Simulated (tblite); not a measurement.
## Geometry relaxation of C6H13OP (part 2 of 2)

C6H13OP; GFN2-xTB geometry optimisation, gas phase (tblite 0.8.0). 

Geometry of the input (Å):
```
C  -3.2599  -0.8614  -0.1372
C  -1.9910  -1.1420  -0.4158
C  -1.1012  0.0162  -0.7076
P  0.2667  0.1956  0.4215
C  0.0549  1.7626  1.3088
O  0.3265  -0.9563  1.4373
C  1.8522  0.3413  -0.4717
C  2.6707  -0.9342  -0.3512
H  -3.9979  -1.6179  0.1008
H  -3.6284  0.1854  -0.1426
H  -1.6116  -2.1525  -0.4058
H  -1.7324  0.9380  -0.6925
H  -0.6988  -0.1248  -1.7145
H  0.6314  2.5286  0.7070
H  -1.0065  2.1021  1.3296
H  0.5015  1.6954  2.3166
H  2.4158  1.1987  -0.0436
H  1.6045  0.5699  -1.5427
H  2.7320  -1.2611  0.7115
H  3.7112  -0.7091  -0.7081
H  2.2511  -1.7573  -1.0003
```

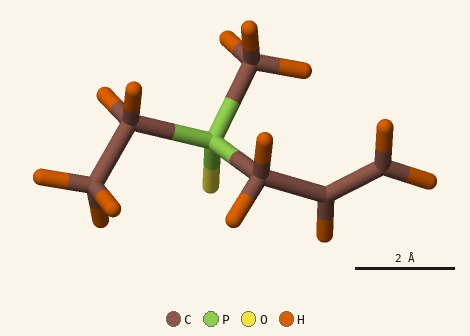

*The geometry at step 128 of the log (stick view, seen at a tilt).*

Trajectory as extended XYZ, continued
```
21
Properties=species:S:1:pos:R:3:forces:R:3 step=80 energy=-709.70078
C    -3.2243   -0.5708   -0.1016   -0.0230  -0.0030   0.0170
C    -2.0003   -1.0526   -0.2208   -0.0320  -0.0090  -0.0440
C    -0.8453   -0.3002   -0.7797    0.0510  -0.0020   0.0670
P     0.3288    0.0824    0.6109    0.0320   0.0480  -0.0110
C    -0.1930    1.7227    1.2500   -0.0600  -0.0130  -0.0040
O     0.4085   -0.9591    1.6411   -0.0250  -0.0290  -0.0130
C     1.9368    0.4326   -0.2217    0.0090   0.0440  -0.0250
C     2.5927   -0.8576   -0.6862   -0.0020   0.0120   0.0090
H    -4.0217   -1.1550    0.3293    0.0390   0.0540  -0.0380
H    -3.4845    0.4239   -0.4352    0.0290  -0.0660   0.0350
H    -1.7641   -2.0554    0.1117   -0.0310   0.0620   0.0610
H    -1.1535    0.6200   -1.2776    0.0170  -0.0280   0.0290
H    -0.2915   -0.9280   -1.4819   -0.0320  -0.0060  -0.0380
H    -0.1930    2.4781    0.4688    0.0220  -0.0110   0.0370
H    -1.1941    1.6265    1.6660   -0.0030  -0.0230   0.0150
H     0.4923    2.0063    2.0485   -0.0400  -0.0200  -0.0390
H     2.5743    0.9329    0.5127   -0.0290  -0.0150   0.0070
H     1.7567    1.1232   -1.0461    0.0890  -0.0130  -0.0640
H     2.6756   -1.5443    0.1542   -0.0220   0.0090   0.0020
H     3.5890   -0.6673   -1.0811   -0.0030   0.0010  -0.0060
H     2.0017   -1.3414   -1.4620    0.0140   0.0070   0.0010
21
Properties=species:S:1:pos:R:3:forces:R:3 step=96 energy=-709.72700
C    -3.2030   -0.4184   -0.0971    0.0010  -0.0170   0.0130
C    -2.0229   -1.0115   -0.0987   -0.0130   0.0230   0.0080
C    -0.7982   -0.4772   -0.7542    0.0130   0.0250   0.0110
P     0.3585    0.0269    0.6032    0.0000   0.0120   0.0040
C    -0.2889    1.6323    1.2133   -0.0120  -0.0230   0.0080
O     0.5020   -0.9925    1.6490   -0.0200  -0.0210   0.0210
C     1.9715    0.4723   -0.1775   -0.0200  -0.0180  -0.0110
C     2.6081   -0.7572   -0.8034    0.0000  -0.0180   0.0020
H    -4.0499   -0.8516    0.4081    0.0120   0.0300  -0.0030
H    -3.3788    0.5149   -0.6083    0.0160  -0.0060  -0.0200
H    -1.8743   -1.9411    0.4324   -0.0160  -0.0140   0.0230
H    -1.0128    0.3688   -1.4050   -0.0070   0.0160  -0.0180
H    -0.3073   -1.2703   -1.3232    0.0230   0.0150  -0.0010
H    -0.2926    2.3908    0.4371    0.0230   0.0130  -0.0010
H    -1.2991    1.4908    1.5885   -0.0440  -0.0710   0.0090
H     0.3455    1.9420    2.0414    0.0110   0.0280  -0.0050
H     2.5829    0.8240    0.6589    0.0230   0.0510  -0.0500
H     1.8576    1.2795   -0.9014   -0.0050  -0.0160   0.0230
H     2.6134   -1.5684   -0.0779   -0.0100  -0.0150   0.0060
H     3.6336   -0.5572   -1.1082   -0.0040   0.0140  -0.0010
H     2.0459   -1.0801   -1.6775    0.0280  -0.0080  -0.0170
21
Properties=species:S:1:pos:R:3:forces:R:3 step=112 energy=-709.73679
C    -3.1786   -0.3504   -0.1103   -0.0080  -0.0160  -0.0020
C    -2.0170   -0.9771   -0.0567   -0.0380   0.0260   0.0070
C    -0.7733   -0.5172   -0.7314    0.0180   0.0110  -0.0030
P     0.3792    0.0043    0.6200   -0.0010   0.0290  -0.0220
C    -0.3359    1.5820    1.2221    0.0140   0.0030   0.0130
O     0.5368   -1.0113    1.6675    0.0250  -0.0110   0.0060
C     1.9752    0.4758   -0.1854   -0.0160  -0.0050  -0.0190
C     2.6174   -0.7404   -0.8349   -0.0060  -0.0110  -0.0040
H    -4.0416   -0.7165    0.4197    0.0030   0.0210  -0.0090
H    -3.3225    0.5435   -0.6968    0.0120  -0.0070  -0.0080
H    -1.9030   -1.8646    0.5498    0.0170  -0.0260  -0.0020
H    -0.9611    0.3058   -1.4195    0.0090   0.0050  -0.0090
H    -0.2948   -1.3438   -1.2605   -0.0100  -0.0300  -0.0070
H    -0.3743    2.3394    0.4451    0.0150  -0.0050   0.0040
H    -1.3427    1.3713    1.5789    0.0100  -0.0050   0.0250
H     0.2690    1.9315    2.0565   -0.0120   0.0020  -0.0010
H     2.6073    0.8463    0.6260   -0.0070   0.0200   0.0070
H     1.8255    1.2782   -0.9075   -0.0040   0.0110   0.0140
H     2.5842   -1.5815   -0.1429   -0.0010   0.0190  -0.0220
H     3.6569   -0.5455   -1.0962   -0.0350   0.0130   0.0220
H     2.0845   -1.0126   -1.7441    0.0150  -0.0440   0.0100
21
Properties=species:S:1:pos:R:3:forces:R:3 step=128 energy=-709.74125
C    -3.1869   -0.3442   -0.1321    0.0060   0.0020  -0.0110
C    -2.0218   -0.9619   -0.0609   -0.0150  -0.0190  -0.0070
C    -0.7774   -0.5021   -0.7359   -0.0200  -0.0100   0.0020
P     0.3856    0.0051    0.6099    0.0030  -0.0110  -0.0120
C    -0.3232    1.5642    1.2620   -0.0060   0.0130  -0.0050
O     0.5773   -1.0310    1.6316   -0.0010   0.0000   0.0170
C     1.9537    0.4909   -0.2330    0.0170  -0.0070  -0.0060
C     2.6197   -0.7486   -0.8096    0.0120  -0.0140  -0.0050
H    -4.0538   -0.7027    0.3967    0.0130   0.0160  -0.0170
H    -3.3238    0.5396   -0.7356   -0.0160   0.0010   0.0070
H    -1.9033   -1.8448    0.5531    0.0070   0.0090  -0.0030
H    -0.9623    0.3243   -1.4220    0.0030  -0.0190   0.0090
H    -0.3009   -1.3300   -1.2679   -0.0280   0.0060   0.0070
H    -0.3748    2.3357    0.5002   -0.0070   0.0090   0.0030
H    -1.3225    1.3420    1.6330    0.0040   0.0020   0.0080
H     0.2927    1.9014    2.0930    0.0110  -0.0140   0.0020
H     2.5849    0.9203    0.5488    0.0060   0.0340   0.0180
H     1.7745    1.2502   -0.9936    0.0020  -0.0040  -0.0060
H     2.5877   -1.5434   -0.0664    0.0150  -0.0240   0.0000
H     3.6592   -0.5556   -1.0662    0.0060   0.0240  -0.0070
H     2.1065   -1.0924   -1.7056   -0.0120   0.0070   0.0070
21
Properties=species:S:1:pos:R:3:forces:R:3 step=144 energy=-709.74460
C    -3.1982   -0.3115   -0.1656    0.0070  -0.0110  -0.0130
C    -2.0483   -0.9509   -0.0520    0.0070   0.0030   0.0100
C    -0.7849   -0.5323   -0.7187   -0.0140  -0.0140   0.0010
P     0.3912   -0.0114    0.6125   -0.0110  -0.0110  -0.0090
C    -0.3141    1.5409    1.2873   -0.0100   0.0150   0.0030
O     0.6090   -1.0420    1.6350   -0.0070  -0.0010  -0.0130
C     1.9393    0.4958   -0.2568   -0.0030   0.0100   0.0040
C     2.6449   -0.7335   -0.8077   -0.0140   0.0160   0.0080
H    -4.0854   -0.6379    0.3487    0.0000   0.0050   0.0050
H    -3.3022    0.5586   -0.7944   -0.0120   0.0090   0.0020
H    -1.9588   -1.8214    0.5852    0.0020   0.0260  -0.0090
H    -0.9465    0.2778   -1.4300    0.0020  -0.0150   0.0150
H    -0.3253   -1.3860   -1.2245    0.0070   0.0130   0.0020
H    -0.3788    2.3314    0.5451   -0.0030  -0.0380   0.0010
H    -1.3060    1.3124    1.6752    0.0160   0.0050  -0.0090
H     0.3188    1.8580    2.1139    0.0010   0.0000   0.0010
H     2.5577    0.9788    0.5048    0.0100  -0.0030  -0.0010
H     1.7255    1.2209   -1.0415   -0.0010   0.0160   0.0060
H     2.6503   -1.5127   -0.0476    0.0150  -0.0130   0.0050
H     3.6730   -0.5051   -1.0812   -0.0040   0.0010  -0.0150
H     2.1299   -1.1129   -1.6883    0.0130  -0.0130   0.0070
21
Properties=species:S:1:pos:R:3:forces:R:3 step=160 energy=-709.74760
C    -3.1933   -0.2524   -0.2034    0.0000   0.0010  -0.0040
C    -2.0638   -0.9156   -0.0356   -0.0030  -0.0050   0.0000
C    -0.7794   -0.5753   -0.7059   -0.0020  -0.0010   0.0070
P     0.3978   -0.0455    0.6205    0.0050   0.0000  -0.0040
C    -0.3267    1.4927    1.3055   -0.0030   0.0000  -0.0020
O     0.6376   -1.0812    1.6327   -0.0020  -0.0020  -0.0010
C     1.9298    0.5014   -0.2529    0.0020   0.0060   0.0010
C     2.6592   -0.7051   -0.8215   -0.0050   0.0030   0.0010
H    -4.0952   -0.5208    0.3190   -0.0010  -0.0040   0.0030
H    -3.2667    0.5827   -0.8820    0.0000   0.0030  -0.0050
H    -2.0075   -1.7480    0.6531    0.0000   0.0000   0.0030
H    -0.9039    0.2073   -1.4534    0.0000   0.0060   0.0020
H    -0.3435   -1.4654   -1.1672   -0.0020  -0.0010  -0.0010
H    -0.4713    2.2531    0.5448   -0.0010   0.0020  -0.0010
H    -1.2816    1.2373    1.7612    0.0010  -0.0010  -0.0020
H     0.3433    1.8612    2.0796    0.0010   0.0030   0.0050
H     2.5469    0.9901    0.5065   -0.0040   0.0000  -0.0030
H     1.6921    1.2302   -1.0280    0.0020   0.0000   0.0040
H     2.7517   -1.4656   -0.0482    0.0050  -0.0050   0.0000
H     3.6546   -0.4320   -1.1662    0.0040  -0.0030  -0.0020
H     2.1108   -1.1319   -1.6590    0.0010  -0.0010  -0.0010
```

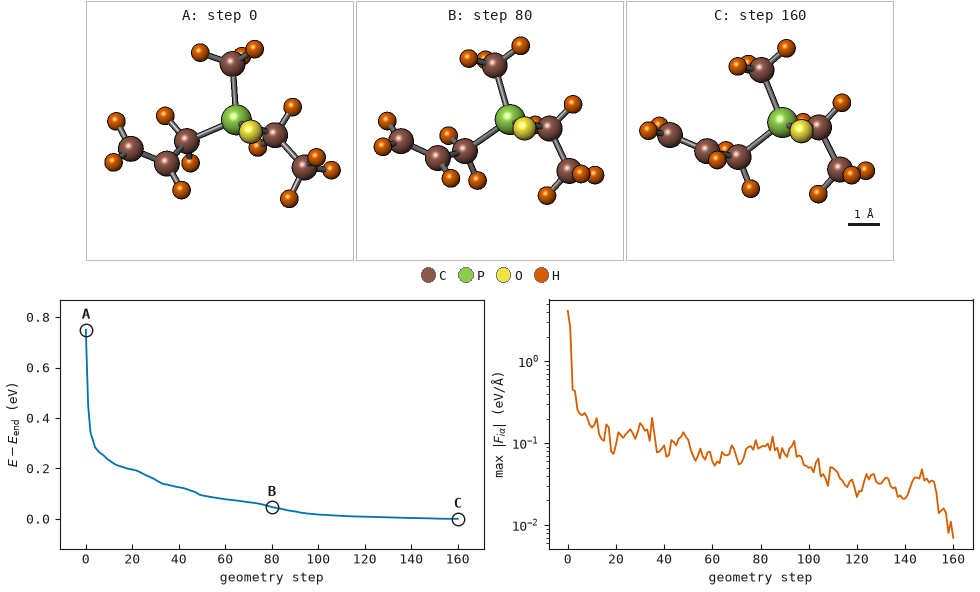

*Frames of the relaxation (ball-and-stick view, seen at a tilt) above the curves, on which the letters mark them (steps are counted from 0).*

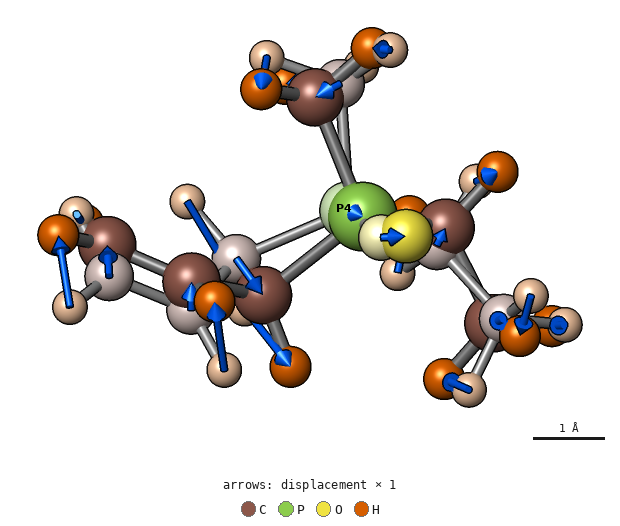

*Start (faint) and end (solid) with the displacements as blue arrows, at true length (ball-and-stick view, seen at a tilt). The two geometries are laid on each other by the best rigid fit.*

Over 160 geometry steps the energy falls by 0.750 eV. The largest force component goes from 4.1 to 0.007 eV/Å. The largest move after the best rigid fit is that of H13, 1.52 Å. Largest moves by element: H 1.52 Å, C 0.68 Å, O 0.38 Å, P 0.33 Å. Among the contacts that change: P4–O6 1.537 → 1.468 Å, C3–P4 1.783 → 1.851 Å, C5–H14 1.132 → 1.085 Å, C1–H10 1.110 → 1.079 Å. Among the angles that change: C1–C2–C3 116.6° → 124.5°, C2–C3–P4 114.4° → 107.0°, P4–C5–H14 105.4° → 112.3°. (Atoms are counted from 1 in the order of the input.)

The GFN2-xTB geometry optimisation behind this (21 atoms in its input) took 1 s of wall time on one thread of Arm Neoverse V2, with a peak memory of 0.18 GiB. The host was shared with other jobs, which can slow a run.
